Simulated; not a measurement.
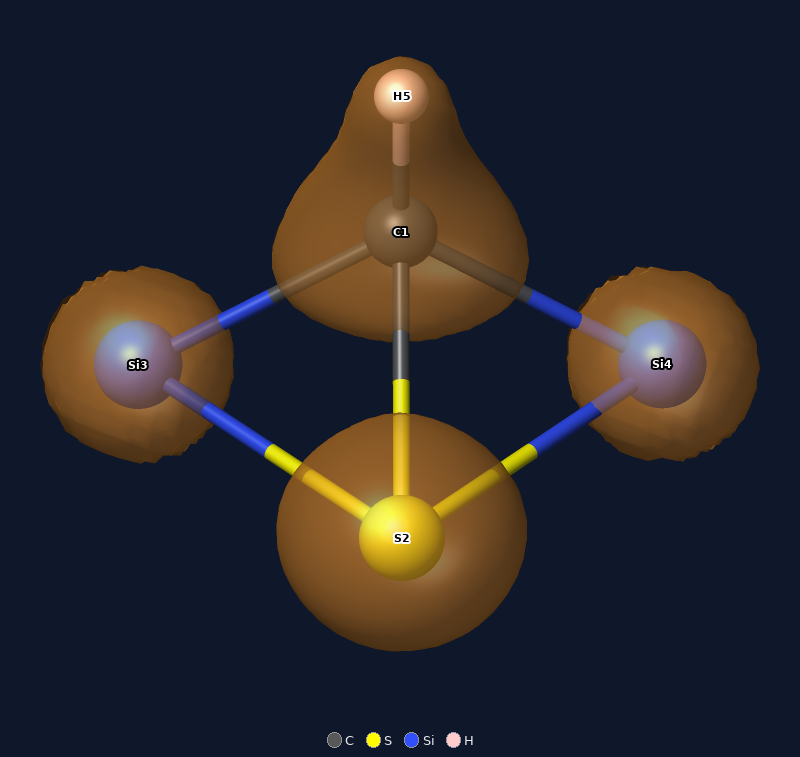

CHSSi$_{2}$ (charge +1). Isosurface of the total electron density at 1 e/Å³ (orange), seen at a tilt.

Geometry: B3LYP-D3(BJ)/def2-SVP.

All numbers below come from an electronic-structure code, isolated molecule in a Gaussian basis; Kohn-Sham density functional theory, functional PBE0.

Input

```
crystal:
  periodic: [false, false, false]
  atoms:
    - symbol: C
      position_ang: [0.773858, -0.162786, 0.267255]
    - symbol: S
      position_ang: [-0.942954, -0.614434, -0.611814]
    - symbol: Si
      position_ang: [-0.576925, -0.089074, 1.565843]
    - symbol: Si
      position_ang: [0.575703, 0.957952, -1.223043]
    - symbol: H
      position_ang: [1.568048, -0.926448, 0.308817]
basis:
  gaussian:
    orbitals: def2-TZVPD
output: {forces: true, orbitals: {seedname: orbitals}}
hamiltonian:
  xc: {name: PBE0}
total_charge: 1
```

Run with:

```sh
dft run input.yaml --threads 1 --pin off --max-ram 2610MiB --events-out events.jsonl --progress --plain --runs-dir runs
```

What does this surface tell about the bonding?

Answer. At this value the surface falls into four separate pieces. It bridges the sampled C–H (1.10 Å) contacts, where the density stays above the isovalue. It is pinched off along the sampled C–Si (1.88 Å), C–S (1.98 Å) and Si–S (2.27 Å) contacts. On the grid the lowest density along these lines, outside the cores, is 0.76 e/Å³ (C–Si, 1.88 Å), 0.83 e/Å³ (C–S, 1.98 Å), 0.5 e/Å³ (Si–S, 2.27 Å) and 1.8 e/Å³ (C–H, 1.10 Å).

Time and hardware: the run behind this (5 atoms in its input) took 7.2 s on one thread of Intel Xeon 6975P-C (Granite Rapids). The host was shared, so the time is rough. The program was a development build.
